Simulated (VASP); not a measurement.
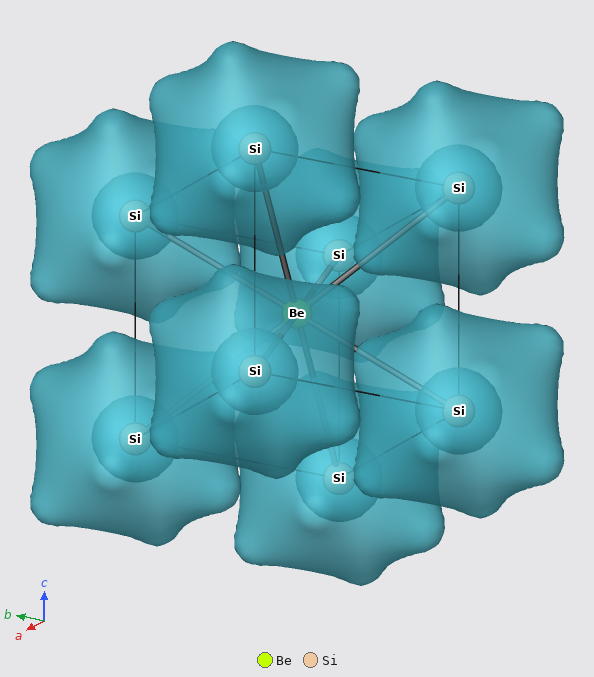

*BeSi. Isosurface of the ELF at 0.55 (cyan), seen at an oblique angle. Core shells and regions of very low density are left out. Sticks mark near contacts.*

Space group Pm-3m; a cell that goes back to a database of computed crystals (as listed there, or changed since), not necessarily the ambient phase; a generated structure, not necessarily the stable one; computed pressure about −9 GPa in this cell.

Theory: VASP 6.6.1, Kohn-Sham DFT of a periodic cell, PBE, VASP PAW PBE potentials, recommended.

In a PAW calculation such maps are meaningful between the atoms, not at the nuclei.

```
Be Si
1.0
     2.96583    0.00000    0.00000
     0.00000    2.96583    0.00000
     0.00000    0.00000    2.96583
Be Si
1 1
Direct
  0.50000 0.50000 0.50000
  0.00000 0.00000 0.00000
```

### Where are the electrons localised?

At this value the surface marks out one region wrapped around Si (its valence shell), counted in one cell of 2 atoms. Any copies at cell faces, edges or corners count once. Profiles from the grid: Be–Si (2.57 Å): the ELF peaks at about 0.75 in the valence shell of Si, 0.9 Å from its nucleus, and is about 0.65 at the midpoint.

Run time: the PBE single point behind this (2 atoms in its input) took 8.1 s of wall time on one MPI rank of AMD EPYC 7R43 (Zen 3). Command: `mpirun -np 1 vasp_std > vasp.out`. The host was shared with other jobs, which can slow a run.
